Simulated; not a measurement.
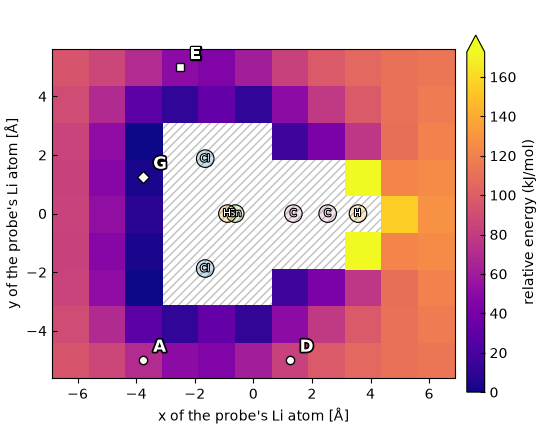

C₂H₂Cl₂Sn (SMILES C#[C][SnH]([Cl])[Cl]) with the probe Li+. The probe is moved over the molecule's main plane. Coordinates scanned: (1) x of the probe's Li atom; (2) y of the probe's Li atom. Nothing is relaxed (molecule and probe rigid). The grid has 11 × 9 points. At 22 points there is no value (left out of the scan, as a rule where atoms come close). Points are written as (first, second). All energies are given in kJ/mol relative to the lowest grid point. Energies and slopes of some neighbouring points disagree (a jump in structure or state, or too coarse a mesh). Method: RKS PBE0-D4/def2-SVP.

In the figure: one coloured cell a grid point, labelled circles for the molecule's atoms, projected on the plane, one colour for all values above the top of the scale, hatched blanks where no value was computed, lettered points.

> Is E the lowest point of the computed grid?

No. E lies 50 kJ/mol above the lowest grid point, which is at (−3.75 Å, 2.50 Å) [nearest 1 Cl at 2.22 Å].

> Rank the lettered points by energy, lowest first.

G (3.2 kJ/mol), E (50 kJ/mol), A (70 kJ/mol), D (83 kJ/mol).

Cost: the run behind this (8 atoms in its input) took 8.6 min of wall time on one thread of Arm Neoverse V2. The command was `dft run input.yaml --threads 1 --pin off --max-ram 2560MiB --backend cpu --events-out ev --progress --plain --runs-dir out`. The host was shared with other jobs. The program was a development build.
